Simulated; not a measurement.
A series of calculations on BSiH3F

### Relaxation

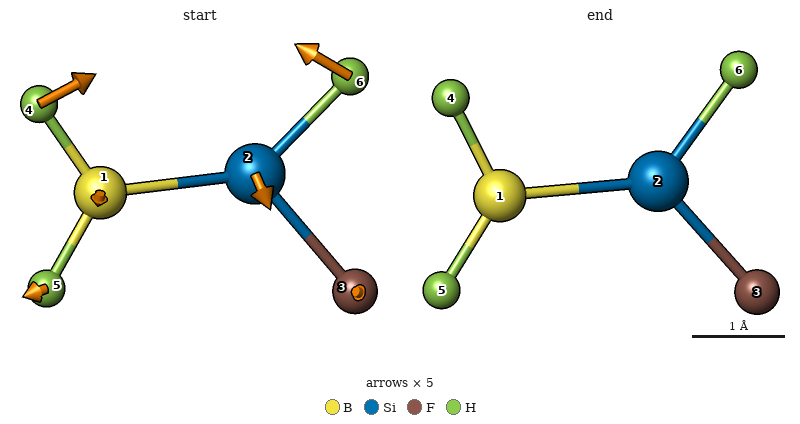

The structure of BSiH3F (charge −1) before (left) and after (right) a relaxation, at one scale. The orange arrows give the displacements, 5 times their true length.

The picture is a ball-and-stick view, seen at a tilt.

The run was meant to prepare an end point of a later path (torsion) calculation, from a guessed geometry; whether the relaxed structure still is that end point isn't judged here.

All numbers below come from an electronic-structure code, RKS PBE0-D4/def2-SVP.

The input:
```yaml
crystal:
  periodic: [false, false, false]
  atoms:
    - { symbol: B, position_ang: [0.34024, -0.52138, -0.84622] }
    - { symbol: Si, position_ang: [-0.34669, 0.30026, 0.62713] }
    - { symbol: F, position_ang: [-0.07363, 1.94931, 1.06698] }
    - { symbol: H, position_ang: [0.12903, -1.69743, -1.03826] }
    - { symbol: H, position_ang: [0.83464, 0.07192, -1.77148] }
    - { symbol: H, position_ang: [-0.88359, -0.10268, 1.96185] }
total_charge: -1
basis:
  gaussian: { orbitals: def2-SVP }
hamiltonian:
  xc: pbe0
  dispersion: d4
relax:
  f_tol: 0.015
  max_steps: 40
```

Launched with:
```bash
dft run input.yaml --threads 1 --pin off --max-ram 2048MiB --backend cpu --events-out ev --progress --plain --runs-dir out
```

Summarise the run.

Answer. H6 moves most after the best rigid fit: 0.15 Å. Largest moves by element: H 0.15 Å, Si 0.09 Å, B 0.04 Å, F 0.04 Å. Among the contacts that change: Si2–F3 1.728 → 1.676 Å, B1–Si2 1.821 → 1.842 Å, Si2–H6 1.494 → 1.509 Å, B1–H4 1.210 → 1.224 Å. Among the angles between lasting bonds that change: B1–Si2–H6 137.4° → 128.4°, F3–Si2–H6 95.0° → 102.0°, Si2–B1–H4 120.1° → 114.0°. After 6 geometry steps the energy has fallen by 2.32 kcal/mol. Largest force component: 1.8 eV/Å at the start, 0.004 eV/Å at the end. The run took 12 s on 1 thread of Arm Neoverse V1, with other jobs on the host, peak memory 0.13 GiB.

Limits of the set-up: the basis has no diffuse functions, which an anion needs.

### Relaxation

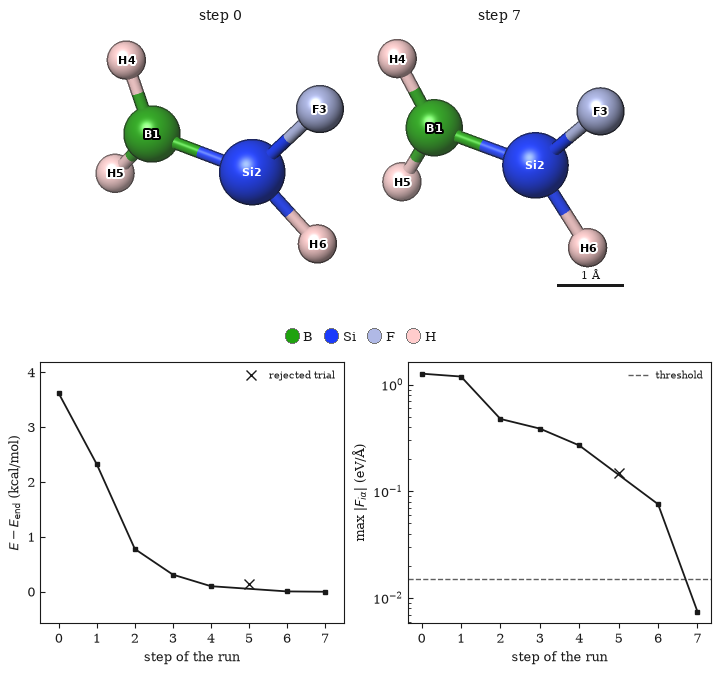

First and last geometry of a relaxation of BSiH3F (charge −1), with the history of the run. The picture is a ball-and-stick view, seen at a tilt.

The run was meant to prepare an end point of a later path (torsion) calculation, from a guessed geometry; whether the relaxed structure still is that end point isn't judged here.

The calculation used RKS PBE0-D4/def2-SVP.

Input
```yaml
crystal:
  periodic: [false, false, false]
  atoms:
    - { symbol: B, position_ang: [0.34024, -0.52138, -0.84622] }
    - { symbol: Si, position_ang: [-0.34669, 0.30026, 0.62713] }
    - { symbol: F, position_ang: [-1.3715, -0.44961, 1.79967] }
    - { symbol: H, position_ang: [0.12903, -1.69743, -1.03826] }
    - { symbol: H, position_ang: [0.83464, 0.07192, -1.77148] }
    - { symbol: H, position_ang: [-0.63974, 1.69591, 1.07252] }
total_charge: -1
basis:
  gaussian: { orbitals: def2-SVP }
hamiltonian:
  xc: pbe0
  dispersion: d4
relax:
  f_tol: 0.015
  max_steps: 40
```

Run as
```bash
dft run input.yaml --threads 1 --pin off --max-ram 2048MiB --backend cpu --events-out ev --progress --plain --runs-dir out
```

Read the history and describe the run.

It converged. The largest move after the best rigid fit is that of H5, 0.19 Å. By element the largest moves are H 0.19 Å, Si 0.12 Å, B 0.11 Å, F 0.07 Å. Some distances before and after: Si2–F3 1.728 → 1.676 Å, B1–Si2 1.821 → 1.841 Å, Si2–H6 1.494 → 1.510 Å, B1–H4 1.210 → 1.219 Å. Bond angles that change, for instance: Si2–B1–H5 123.6° → 113.9°, B1–Si2–H6 137.4° → 128.8°, F3–Si2–H6 95.0° → 101.9°. After 6 accepted moves (7 points after the start) the energy has fallen by 3.62 kcal/mol. The largest force component goes from 1.3 to 0.0075 eV/Å. The line search rejected the trial step at point 5 of the run, counted from 0. Cost: 14 s on 1 thread of Arm Neoverse V1 (shared host), peak memory 0.13 GiB.

| step | E − E(0), kcal/mol | largest force component, eV/Å | note |
| --- | --- | --- | --- |
| 0 | 0.00 | 1.2703 |  |
| 1 | -1.29 | 1.1933 |  |
| 2 | -2.84 | 0.4778 |  |
| 3 | -3.30 | 0.3879 |  |
| 4 | -3.52 | 0.2698 |  |
| 5 | -3.47 | 0.1475 | rejected |
| 6 | -3.61 | 0.0758 |  |
| 7 | -3.62 | 0.0075 |  |

Limits of the set-up: the basis has no diffuse functions, which an anion needs.

### Path

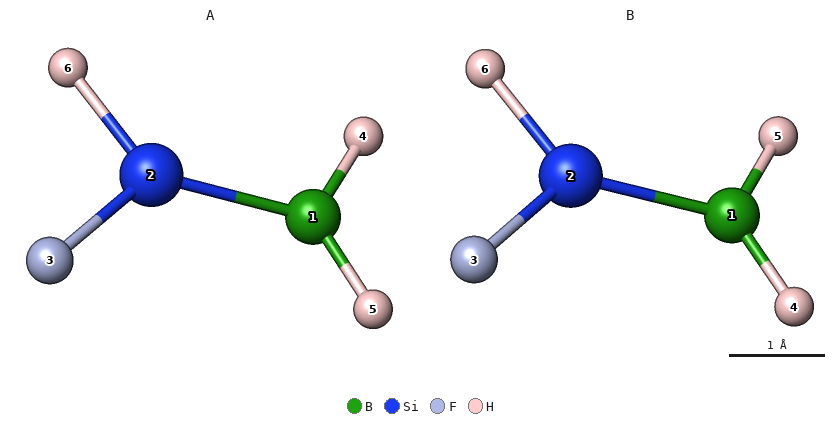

The two relaxed end points of a path for BSiH3F (charge −1). Style: ball-and-stick. Shown from a free direction.

All numbers below come from RKS PBE0-D4/def2-SVP.

Set-up: 5 movable images; climbing image; force threshold 0.05 eV/Å; iteration limit 60.

Start:
```xyz
6

B     0.3356   -0.4896   -0.8684
Si   -0.2934    0.3733    0.6325
F    -0.0958    1.9770    1.0785
H     0.0658   -1.6834   -0.9059
H     0.8671    0.0536   -1.8223
H    -0.8792   -0.2309    1.8855
```

End:
```xyz
6

B     0.3272   -0.4878   -0.8746
Si   -0.2741    0.3682    0.6408
F    -0.1253    1.9826    1.0667
H     0.8391    0.0586   -1.8371
H     0.0932   -1.6896   -0.8917
H    -0.8602   -0.2320    1.8958
```

### What barrier does the band find between them, and by what path?

The two ends have the same energy, and the highest point, image 3, lies 25.7 kcal/mol above the start. The motion is a rotation about the B1–Si2 bond by about 180°. No bond forms or breaks between the ends. Among the angles between lasting bonds that change up to the highest image: B1–Si2–F3 128.7° → 75.9°, B1–Si2–H6 128.4° → 97.8°. The band converged in 25 iterations. The largest component of the band force went from 26 to 0.031 eV/Å. The climbing image converged on the top of the path. Its vibrational analysis gives one imaginary mode (293i cm⁻¹), as a transition state must have.

Energies of the converged images:

```
image  path (Å)  E (kcal/mol)
    0      0.00           0.0
    1      0.84           5.5
    2      1.69          17.6
    3      2.53          25.7
    4      3.69          20.3
    5      4.84          20.0
    6      5.99           0.0
```

The geometry at the top of the path:

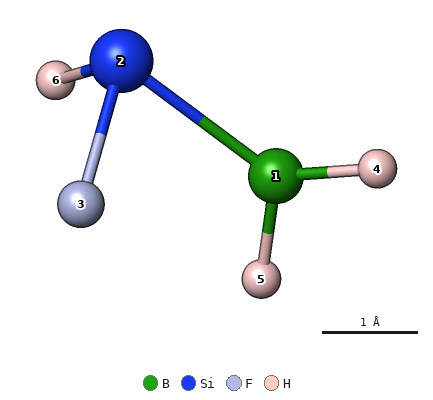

Limits of the set-up: the basis has no diffuse functions, which an anion needs.

The run took 2.9 min on 1 thread of Arm Neoverse V1, with other jobs on the host, peak memory 0.11 GiB.
